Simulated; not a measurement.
# Layer-resolved density of states of CO/Ag(111)

The density of states of CO/Ag(111), projected onto the atoms of each layer (PBEsol, 6 × 6 k-points in the plane). Symbols along the top name the layers, the dashed line is the Fermi level. The brightest or darkest 1 % of values share one colour.

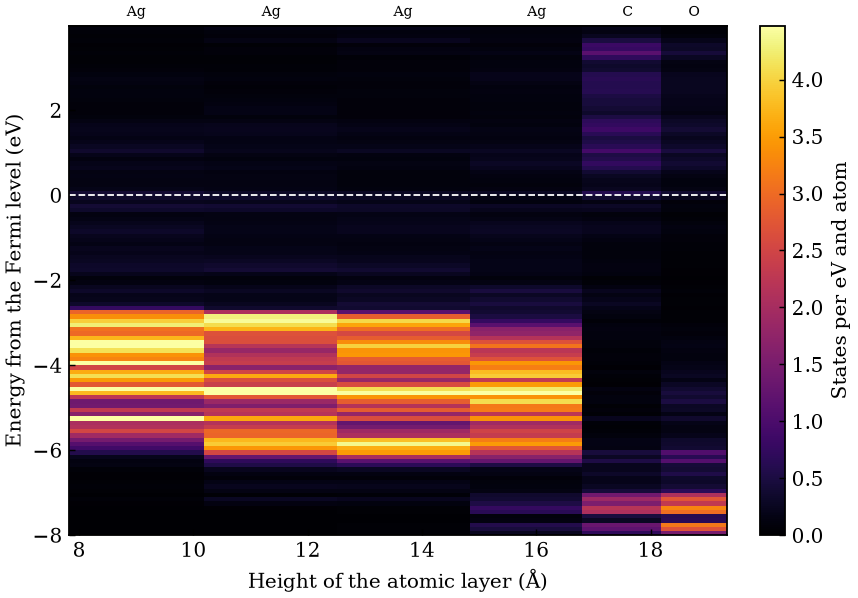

Within 1 eV of the Fermi level the C layer at 17.6 Å has the most states, 0.33 per eV and atom, and several layers, among them the O one at 18.8 Å, the fewest, 0.17. There is one CO to 14.5 Å² of surface. CO sits on the upper face alone, in fcc hollows; whether it would rather sit elsewhere isn't told here. The lower face is bare.

Unless a measurement is named, the values are calculated.

Run time: 7.7 min on 4 threads of Arm Neoverse V1, shared host (relaxation of atoms and DOS, PBEsol, Ag8CO, 20 atoms, k-mesh 6×6×1, cutoff 420 eV).
